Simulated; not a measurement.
## Run report: AlNH₅OF, molecular dynamics (part 1 of 4)

System: AlNH₅OF.
Method: RKS PBE/def2-SVP.

It belongs to a series of runs on one base structure; here: dynamics from the highest image of the converged band. Figures and captions count atoms from 1; the log counts them from 0 in places.

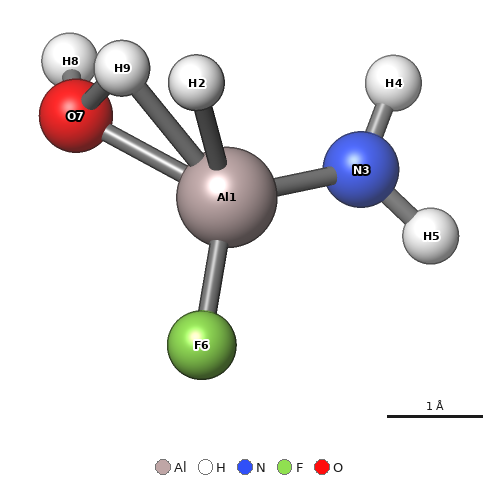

Fig. 1: The input geometry (ball-and-stick view, seen at a tilt; atoms are numbered from 1 in the order of the input). Sticks mark near contacts. Bond lengths as drawn: Al–F 1.68 Å, Al–H 1.78 to 1.83 Å, Al–N 1.78 Å, Al–O 1.87 Å, H–N 1.02 Å and H–O 0.98 to 1.24 Å.

The input
```yaml
crystal:
  periodic: [false, false, false]
  atoms:
    - { symbol: Al, position_ang: [0.058403, 0.401186, -0.077212] }
    - { symbol: H, position_ang: [-0.194319, -0.439954, 1.474531] }
    - { symbol: "N", position_ang: [1.63397, 0.158993, -0.874168] }
    - { symbol: H, position_ang: [2.537415, 0.046079, -0.410885] }
    - { symbol: H, position_ang: [1.705454, -0.168638, -1.840146] }
    - { symbol: F, position_ang: [-1.336148, 0.346929, -1.0127] }
    - { symbol: O, position_ang: [-0.01111, 1.73587, 1.23314] }
    - { symbol: H, position_ang: [0.764974, 2.278702, 1.4719] }
    - { symbol: H, position_ang: [-0.08384, 0.608832, 1.738242] }
basis:
  gaussian: { orbitals: def2-SVP }
hamiltonian:
  xc: pbe
md:
  timestep: 0.5
  n_steps: 200
  ensemble: nve
  temperature: 100.0
  initial_velocities: maxwell_boltzmann
  seed: 6797
```

Command:
```bash
dft run input.yaml --threads 2 --pin off --max-ram 3072MiB --backend cpu --events-out ev --progress --plain --runs-dir out
```

Output
```
Engine: dft, aarch64-unknown-linux-gnu
Functional definition: PBE
  parameter kappa = 0.804
  parameter beta = 0.06672455060314922
  exchange = pbe_x(kappa = kappa, mu = beta*pi^2/3)
  correlation = pbe_c(beta = beta)
946 factors; their error is unknown
mean field evaluation 1: about -12903.7968 eV, gradient 8.7e1 eV
mean field evaluation 2: about -12853.2514 eV, gradient 1.6e2 eV
mean field evaluation 4: about -12917.4290 eV, gradient 1.4e1 eV
mean field evaluation 8: about -12917.7438 eV, gradient 2.3e-1 eV
mean field evaluation 16: about -12917.6973 eV, gradient 5.9e-5 eV
mean field -12917.69728830 eV, -474.7166194154 hartree, gradient 5.9e-5 eV, S^2 0.000000; 0 other end points of the search recorded, 0 dependent functions left out
the calculation of the forces begins
reference -12917.69732890 eV, -474.7166209075 hartree; 21, 21 occupied and 64, 64 virtual orbitals, 946 factors
md step     0: t =     0.00 fs  T =   100.0 K  F+E_penalty+E_count = -12917.69728830 eV  E_kin = 0.090482 eV  conserved = -12917.60680630 eV  (25 SCF iters)
these checks for a lower state are left out or cut short: starts, cluster_reference, orbital_swaps, neighbouring_geometries, increment
946 factors; their error is unknown
mean field -12917.69609853 eV, -474.7165756919 hartree, gradient 8.6e-6 eV, S^2 0.000000; 0 other end points of the search recorded, 0 dependent functions left out
the calculation of the forces begins
reference -12917.69613914 eV, -474.7165771844 hartree; 21, 21 occupied and 64, 64 virtual orbitals, 946 factors
md step     1: t =     0.50 fs  T =    98.7 K  F+E_penalty+E_count = -12917.69609853 eV  E_kin = 0.089303 eV  conserved = -12917.60679579 eV  (29 SCF iters)
[... from here on the SCF iterations and repeated set-up lines of each step are left out, up to the last step ...]
md step     2: t =     1.00 fs  T =    95.0 K  F+E_penalty+E_count = -12917.69269453 eV  E_kin = 0.085929 eV  conserved = -12917.60676567 eV  (29 SCF iters)
md step     3: t =     1.50 fs  T =    89.3 K  F+E_penalty+E_count = -12917.68755440 eV  E_kin = 0.080831 eV  conserved = -12917.60672320 eV  (30 SCF iters)
md step     4: t =     2.00 fs  T =    82.5 K  F+E_penalty+E_count = -12917.68135143 eV  E_kin = 0.074674 eV  conserved = -12917.60667772 eV  (29 SCF iters)
md step     5: t =     2.50 fs  T =    75.3 K  F+E_penalty+E_count = -12917.67480752 eV  E_kin = 0.068169 eV  conserved = -12917.60663825 eV  (29 SCF iters)
md step     6: t =     3.00 fs  T =    68.5 K  F+E_penalty+E_count = -12917.66855674 eV  E_kin = 0.061948 eV  conserved = -12917.60660919 eV  (29 SCF iters)
md step     7: t =     3.50 fs  T =    62.4 K  F+E_penalty+E_count = -12917.66306220 eV  E_kin = 0.056470 eV  conserved = -12917.60659239 eV  (29 SCF iters)
md step     8: t =     4.00 fs  T =    57.5 K  F+E_penalty+E_count = -12917.65859231 eV  E_kin = 0.052007 eV  conserved = -12917.60658554 eV  (29 SCF iters)
md step     9: t =     4.50 fs  T =    53.8 K  F+E_penalty+E_count = -12917.65525699 eV  E_kin = 0.048672 eV  conserved = -12917.60658451 eV  (29 SCF iters)
md step    10: t =     5.00 fs  T =    51.4 K  F+E_penalty+E_count = -12917.65307311 eV  E_kin = 0.046488 eV  conserved = -12917.60658535 eV  (30 SCF iters)
md step    11: t =     5.50 fs  T =    50.2 K  F+E_penalty+E_count = -12917.65202403 eV  E_kin = 0.045437 eV  conserved = -12917.60658675 eV  (29 SCF iters)
md step    12: t =     6.00 fs  T =    50.3 K  F+E_penalty+E_count = -12917.65207998 eV  E_kin = 0.045489 eV  conserved = -12917.60659070 eV  (29 SCF iters)
md step    13: t =     6.50 fs  T =    51.5 K  F+E_penalty+E_count = -12917.65316891 eV  E_kin = 0.046568 eV  conserved = -12917.60660123 eV  (29 SCF iters)
md step    14: t =     7.00 fs  T =    53.6 K  F+E_penalty+E_count = -12917.65511559 eV  E_kin = 0.048494 eV  conserved = -12917.60662185 eV  (29 SCF iters)
md step    15: t =     7.50 fs  T =    56.3 K  F+E_penalty+E_count = -12917.65758962 eV  E_kin = 0.050937 eV  conserved = -12917.60665262 eV  (29 SCF iters)
md step    16: t =     8.00 fs  T =    59.0 K  F+E_penalty+E_count = -12917.66010627 eV  E_kin = 0.053418 eV  conserved = -12917.60668876 eV  (29 SCF iters)
md step    17: t =     8.50 fs  T =    61.2 K  F+E_penalty+E_count = -12917.66210152 eV  E_kin = 0.055380 eV  conserved = -12917.60672164 eV  (26 SCF iters)
md step    18: t =     9.00 fs  T =    62.2 K  F+E_penalty+E_count = -12917.66306604 eV  E_kin = 0.056324 eV  conserved = -12917.60674159 eV  (29 SCF iters)
md step    19: t =     9.50 fs  T =    61.8 K  F+E_penalty+E_count = -12917.66269249 eV  E_kin = 0.055950 eV  conserved = -12917.60674233 eV  (29 SCF iters)
md step    20: t =    10.00 fs  T =    60.0 K  F+E_penalty+E_count = -12917.66097739 eV  E_kin = 0.054255 eV  conserved = -12917.60672236 eV  (29 SCF iters)
md step    21: t =    10.50 fs  T =    57.0 K  F+E_penalty+E_count = -12917.65824198 eV  E_kin = 0.051556 eV  conserved = -12917.60668624 eV  (29 SCF iters)
md step    22: t =    11.00 fs  T =    53.5 K  F+E_penalty+E_count = -12917.65506169 eV  E_kin = 0.048419 eV  conserved = -12917.60664242 eV  (29 SCF iters)
md step    23: t =    11.50 fs  T =    50.3 K  F+E_penalty+E_count = -12917.65213165 eV  E_kin = 0.045531 eV  conserved = -12917.60660090 eV  (29 SCF iters)
md step    24: t =    12.00 fs  T =    48.1 K  F+E_penalty+E_count = -12917.65011076 eV  E_kin = 0.043541 eV  conserved = -12917.60656992 eV  (29 SCF iters)
md step    25: t =    12.50 fs  T =    47.5 K  F+E_penalty+E_count = -12917.64949248 eV  E_kin = 0.042939 eV  conserved = -12917.60655385 eV  (29 SCF iters)
md step    26: t =    13.00 fs  T =    48.6 K  F+E_penalty+E_count = -12917.65053610 eV  E_kin = 0.043984 eV  conserved = -12917.60655246 eV  (29 SCF iters)
md step    27: t =    13.50 fs  T =    51.6 K  F+E_penalty+E_count = -12917.65327040 eV  E_kin = 0.046709 eV  conserved = -12917.60656163 eV  (29 SCF iters)
md step    28: t =    14.00 fs  T =    56.3 K  F+E_penalty+E_count = -12917.65755776 eV  E_kin = 0.050982 eV  conserved = -12917.60657527 eV  (29 SCF iters)
md step    29: t =    14.50 fs  T =    62.6 K  F+E_penalty+E_count = -12917.66318735 eV  E_kin = 0.056599 eV  conserved = -12917.60658823 eV  (28 SCF iters)
md step    30: t =    15.00 fs  T =    70.0 K  F+E_penalty+E_count = -12917.66995651 eV  E_kin = 0.063359 eV  conserved = -12917.60659784 eV  (28 SCF iters)
md step    31: t =    15.50 fs  T =    78.6 K  F+E_penalty+E_count = -12917.67771018 eV  E_kin = 0.071105 eV  conserved = -12917.60660493 eV  (28 SCF iters)
md step    32: t =    16.00 fs  T =    88.1 K  F+E_penalty+E_count = -12917.68632731 eV  E_kin = 0.079715 eV  conserved = -12917.60661267 eV  (28 SCF iters)
md step    33: t =    16.50 fs  T =    98.4 K  F+E_penalty+E_count = -12917.69567245 eV  E_kin = 0.089048 eV  conserved = -12917.60662407 eV  (28 SCF iters)
md step    34: t =    17.00 fs  T =   109.3 K  F+E_penalty+E_count = -12917.70554993 eV  E_kin = 0.098910 eV  conserved = -12917.60663955 eV  (28 SCF iters)
md step    35: t =    17.50 fs  T =   120.5 K  F+E_penalty+E_count = -12917.71569834 eV  E_kin = 0.109042 eV  conserved = -12917.60665613 eV  (28 SCF iters)
md step    36: t =    18.00 fs  T =   131.7 K  F+E_penalty+E_count = -12917.72584016 eV  E_kin = 0.119172 eV  conserved = -12917.60666796 eV  (26 SCF iters)
md step    37: t =    18.50 fs  T =   142.7 K  F+E_penalty+E_count = -12917.73577342 eV  E_kin = 0.129104 eV  conserved = -12917.60666905 eV  (28 SCF iters)
md step    38: t =    19.00 fs  T =   153.4 K  F+E_penalty+E_count = -12917.74546556 eV  E_kin = 0.138810 eV  conserved = -12917.60665601 eV  (28 SCF iters)
md step    39: t =    19.50 fs  T =   164.1 K  F+E_penalty+E_count = -12917.75510775 eV  E_kin = 0.148478 eV  conserved = -12917.60662957 eV  (28 SCF iters)
md step    40: t =    20.00 fs  T =   175.2 K  F+E_penalty+E_count = -12917.76510399 eV  E_kin = 0.158509 eV  conserved = -12917.60659477 eV  (28 SCF iters)
md step    41: t =    20.50 fs  T =   187.3 K  F+E_penalty+E_count = -12917.77599437 eV  E_kin = 0.169435 eV  conserved = -12917.60655918 eV  (28 SCF iters)
md step    42: t =    21.00 fs  T =   200.9 K  F+E_penalty+E_count = -12917.78833707 eV  E_kin = 0.181806 eV  conserved = -12917.60653082 eV  (27 SCF iters)
md step    43: t =    21.50 fs  T =   216.7 K  F+E_penalty+E_count = -12917.80258349 eV  E_kin = 0.196067 eV  conserved = -12917.60651601 eV  (28 SCF iters)
md step    44: t =    22.00 fs  T =   234.8 K  F+E_penalty+E_count = -12917.81898028 eV  E_kin = 0.212462 eV  conserved = -12917.60651798 eV  (27 SCF iters)
md step    45: t =    22.50 fs  T =   255.3 K  F+E_penalty+E_count = -12917.83752061 eV  E_kin = 0.230984 eV  conserved = -12917.60653621 eV  (27 SCF iters)
md step    46: t =    23.00 fs  T =   277.8 K  F+E_penalty+E_count = -12917.85795395 eV  E_kin = 0.251387 eV  conserved = -12917.60656740 eV  (28 SCF iters)
md step    47: t =    23.50 fs  T =   302.0 K  F+E_penalty+E_count = -12917.87984679 eV  E_kin = 0.273242 eV  conserved = -12917.60660488 eV  (28 SCF iters)
md step    48: t =    24.00 fs  T =   327.2 K  F+E_penalty+E_count = -12917.90268601 eV  E_kin = 0.296045 eV  conserved = -12917.60664101 eV  (27 SCF iters)
md step    49: t =    24.50 fs  T =   352.9 K  F+E_penalty+E_count = -12917.92600052 eV  E_kin = 0.319333 eV  conserved = -12917.60666791 eV  (27 SCF iters)
md step    50: t =    25.00 fs  T =   378.9 K  F+E_penalty+E_count = -12917.94947761 eV  E_kin = 0.342797 eV  conserved = -12917.60668054 eV  (27 SCF iters)
md step    51: t =    25.50 fs  T =   404.9 K  F+E_penalty+E_count = -12917.97303106 eV  E_kin = 0.366352 eV  conserved = -12917.60667873 eV  (27 SCF iters)
md step    52: t =    26.00 fs  T =   431.1 K  F+E_penalty+E_count = -12917.99678006 eV  E_kin = 0.390109 eV  conserved = -12917.60667151 eV  (27 SCF iters)
md step    53: t =    26.50 fs  T =   457.8 K  F+E_penalty+E_count = -12918.02090403 eV  E_kin = 0.414231 eV  conserved = -12917.60667331 eV  (27 SCF iters)
md step    54: t =    27.00 fs  T =   484.9 K  F+E_penalty+E_count = -12918.04541373 eV  E_kin = 0.438716 eV  conserved = -12917.60669764 eV  (28 SCF iters)
md step    55: t =    27.50 fs  T =   511.9 K  F+E_penalty+E_count = -12918.06994799 eV  E_kin = 0.463200 eV  conserved = -12917.60674755 eV  (26 SCF iters)
md step    56: t =    28.00 fs  T =   538.2 K  F+E_penalty+E_count = -12918.09373936 eV  E_kin = 0.486929 eV  conserved = -12917.60681036 eV  (27 SCF iters)
md step    57: t =    28.50 fs  T =   562.5 K  F+E_penalty+E_count = -12918.11581604 eV  E_kin = 0.508953 eV  conserved = -12917.60686331 eV  (27 SCF iters)
md step    58: t =    29.00 fs  T =   584.1 K  F+E_penalty+E_count = -12918.13535352 eV  E_kin = 0.528467 eV  conserved = -12917.60688618 eV  (27 SCF iters)
md step    59: t =    29.50 fs  T =   602.5 K  F+E_penalty+E_count = -12918.15198473 eV  E_kin = 0.545112 eV  conserved = -12917.60687289 eV  (27 SCF iters)
md step    60: t =    30.00 fs  T =   617.9 K  F+E_penalty+E_count = -12918.16589879 eV  E_kin = 0.559065 eV  conserved = -12917.60683374 eV  (27 SCF iters)
md step    61: t =    30.50 fs  T =   630.9 K  F+E_penalty+E_count = -12918.17768591 eV  E_kin = 0.570896 eV  conserved = -12917.60678974 eV  (27 SCF iters)
md step    62: t =    31.00 fs  T =   642.4 K  F+E_penalty+E_count = -12918.18801347 eV  E_kin = 0.581250 eV  conserved = -12917.60676303 eV  (27 SCF iters)
md step    63: t =    31.50 fs  T =   652.6 K  F+E_penalty+E_count = -12918.19728286 eV  E_kin = 0.590515 eV  conserved = -12917.60676766 eV  (28 SCF iters)
md step    64: t =    32.00 fs  T =   661.6 K  F+E_penalty+E_count = -12918.20541259 eV  E_kin = 0.598609 eV  conserved = -12917.60680372 eV  (27 SCF iters)
md step    65: t =    32.50 fs  T =   668.6 K  F+E_penalty+E_count = -12918.21184445 eV  E_kin = 0.604989 eV  conserved = -12917.60685525 eV  (28 SCF iters)
md step    66: t =    33.00 fs  T =   673.0 K  F+E_penalty+E_count = -12918.21579922 eV  E_kin = 0.608905 eV  conserved = -12917.60689463 eV  (28 SCF iters)
md step    67: t =    33.50 fs  T =   674.0 K  F+E_penalty+E_count = -12918.21670802 eV  E_kin = 0.609814 eV  conserved = -12917.60689384 eV  (29 SCF iters)
md step    68: t =    34.00 fs  T =   671.7 K  F+E_penalty+E_count = -12918.21463401 eV  E_kin = 0.607792 eV  conserved = -12917.60684179 eV  (28 SCF iters)
md step    69: t =    34.50 fs  T =   667.2 K  F+E_penalty+E_count = -12918.21042464 eV  E_kin = 0.603668 eV  conserved = -12917.60675666 eV  (28 SCF iters)
md step    70: t =    35.00 fs  T =   661.7 K  F+E_penalty+E_count = -12918.20541692 eV  E_kin = 0.598737 eV  conserved = -12917.60668039 eV  (27 SCF iters)
md step    71: t =    35.50 fs  T =   656.6 K  F+E_penalty+E_count = -12918.20079284 eV  E_kin = 0.594140 eV  conserved = -12917.60665257 eV  (27 SCF iters)
md step    72: t =    36.00 fs  T =   652.4 K  F+E_penalty+E_count = -12918.19698658 eV  E_kin = 0.590306 eV  conserved = -12917.60668039 eV  (27 SCF iters)
md step    73: t =    36.50 fs  T =   648.6 K  F+E_penalty+E_count = -12918.19357863 eV  E_kin = 0.586845 eV  conserved = -12917.60673326 eV  (27 SCF iters)
md step    74: t =    37.00 fs  T =   644.3 K  F+E_penalty+E_count = -12918.18975452 eV  E_kin = 0.582987 eV  conserved = -12917.60676720 eV  (26 SCF iters)
md step    75: t =    37.50 fs  T =   639.0 K  F+E_penalty+E_count = -12918.18497579 eV  E_kin = 0.578221 eV  conserved = -12917.60675506 eV  (27 SCF iters)
md step    76: t =    38.00 fs  T =   632.9 K  F+E_penalty+E_count = -12918.17940481 eV  E_kin = 0.572705 eV  conserved = -12917.60670017 eV  (27 SCF iters)
md step    77: t =    38.50 fs  T =   626.9 K  F+E_penalty+E_count = -12918.17386590 eV  E_kin = 0.567237 eV  conserved = -12917.60662895 eV  (27 SCF iters)
md step    78: t =    39.00 fs  T =   622.1 K  F+E_penalty+E_count = -12918.16944262 eV  E_kin = 0.562869 eV  conserved = -12917.60657400 eV  (27 SCF iters)
md step    79: t =    39.50 fs  T =   619.4 K  F+E_penalty+E_count = -12918.16697008 eV  E_kin = 0.560411 eV  conserved = -12917.60655864 eV  (27 SCF iters)
md step    80: t =    40.00 fs  T =   619.0 K  F+E_penalty+E_count = -12918.16666876 eV  E_kin = 0.560081 eV  conserved = -12917.60658748 eV  (27 SCF iters)
md step    81: t =    40.50 fs  T =   620.5 K  F+E_penalty+E_count = -12918.16807120 eV  E_kin = 0.561426 eV  conserved = -12917.60664482 eV  (27 SCF iters)
md step    82: t =    41.00 fs  T =   622.9 K  F+E_penalty+E_count = -12918.17027228 eV  E_kin = 0.563572 eV  conserved = -12917.60670015 eV  (27 SCF iters)
md step    83: t =    41.50 fs  T =   625.2 K  F+E_penalty+E_count = -12918.17240493 eV  E_kin = 0.565682 eV  conserved = -12917.60672281 eV  (27 SCF iters)
md step    84: t =    42.00 fs  T =   627.1 K  F+E_penalty+E_count = -12918.17410819 eV  E_kin = 0.567407 eV  conserved = -12917.60670122 eV  (27 SCF iters)
md step    85: t =    42.50 fs  T =   628.9 K  F+E_penalty+E_count = -12918.17569416 eV  E_kin = 0.569039 eV  conserved = -12917.60665469 eV  (28 SCF iters)
md step    86: t =    43.00 fs  T =   631.3 K  F+E_penalty+E_count = -12918.17784644 eV  E_kin = 0.571223 eV  conserved = -12917.60662374 eV  (28 SCF iters)
md step    87: t =    43.50 fs  T =   634.8 K  F+E_penalty+E_count = -12918.18101076 eV  E_kin = 0.574371 eV  conserved = -12917.60663955 eV  (28 SCF iters)
md step    88: t =    44.00 fs  T =   639.1 K  F+E_penalty+E_count = -12918.18493263 eV  E_kin = 0.578235 eV  conserved = -12917.60669771 eV  (28 SCF iters)
md step    89: t =    44.50 fs  T =   643.2 K  F+E_penalty+E_count = -12918.18872423 eV  E_kin = 0.581962 eV  conserved = -12917.60676199 eV  (28 SCF iters)
md step    90: t =    45.00 fs  T =   646.1 K  F+E_penalty+E_count = -12918.19140483 eV  E_kin = 0.584611 eV  conserved = -12917.60679416 eV  (28 SCF iters)
md step    91: t =    45.50 fs  T =   647.3 K  F+E_penalty+E_count = -12918.19247994 eV  E_kin = 0.585699 eV  conserved = -12917.60678048 eV  (28 SCF iters)
md step    92: t =    46.00 fs  T =   647.0 K  F+E_penalty+E_count = -12918.19215792 eV  E_kin = 0.585422 eV  conserved = -12917.60673577 eV  (28 SCF iters)
md step    93: t =    46.50 fs  T =   645.9 K  F+E_penalty+E_count = -12918.19113055 eV  E_kin = 0.584441 eV  conserved = -12917.60668908 eV  (26 SCF iters)
md step    94: t =    47.00 fs  T =   644.8 K  F+E_penalty+E_count = -12918.19012443 eV  E_kin = 0.583458 eV  conserved = -12917.60666595 eV  (27 SCF iters)
md step    95: t =    47.50 fs  T =   644.1 K  F+E_penalty+E_count = -12918.18949604 eV  E_kin = 0.582819 eV  conserved = -12917.60667729 eV  (27 SCF iters)
md step    96: t =    48.00 fs  T =   643.6 K  F+E_penalty+E_count = -12918.18905639 eV  E_kin = 0.582341 eV  conserved = -12917.60671548 eV  (27 SCF iters)
md step    97: t =    48.50 fs  T =   642.6 K  F+E_penalty+E_count = -12918.18819193 eV  E_kin = 0.581435 eV  conserved = -12917.60675701 eV  (27 SCF iters)
md step    98: t =    49.00 fs  T =   640.4 K  F+E_penalty+E_count = -12918.18623584 eV  E_kin = 0.579464 eV  conserved = -12917.60677208 eV  (27 SCF iters)
md step    99: t =    49.50 fs  T =   636.8 K  F+E_penalty+E_count = -12918.18293080 eV  E_kin = 0.576190 eV  conserved = -12917.60674129 eV  (27 SCF iters)
md step   100: t =    50.00 fs  T =   632.2 K  F+E_penalty+E_count = -12918.17872369 eV  E_kin = 0.572052 eV  conserved = -12917.60667187 eV  (27 SCF iters)
md step   101: t =    50.50 fs  T =   627.8 K  F+E_penalty+E_count = -12918.17464544 eV  E_kin = 0.568045 eV  conserved = -12917.60660091 eV  (27 SCF iters)
md step   102: t =    51.00 fs  T =   624.6 K  F+E_penalty+E_count = -12918.17174704 eV  E_kin = 0.565173 eV  conserved = -12917.60657363 eV  (27 SCF iters)
md step   103: t =    51.50 fs  T =   623.1 K  F+E_penalty+E_count = -12918.17042699 eV  E_kin = 0.563819 eV  conserved = -12917.60660833 eV  (27 SCF iters)
md step   104: t =    52.00 fs  T =   622.8 K  F+E_penalty+E_count = -12918.17016498 eV  E_kin = 0.563486 eV  conserved = -12917.60667940 eV  (27 SCF iters)
md step   105: t =    52.50 fs  T =   622.4 K  F+E_penalty+E_count = -12918.16990583 eV  E_kin = 0.563169 eV  conserved = -12917.60673663 eV  (27 SCF iters)
md step   106: t =    53.00 fs  T =   621.2 K  F+E_penalty+E_count = -12918.16881186 eV  E_kin = 0.562069 eV  conserved = -12917.60674239 eV  (28 SCF iters)
md step   107: t =    53.50 fs  T =   619.1 K  F+E_penalty+E_count = -12918.16683237 eV  E_kin = 0.560137 eV  conserved = -12917.60669488 eV  (28 SCF iters)
```

Run time: a run of the PBE/def2-SVP dynamics calculation behind this (9 atoms in its input) needed 3.9 min of wall time on 2 threads of Arm Neoverse V1, with a peak memory of 0.11 GiB. The host was shared, and the program was a development build.
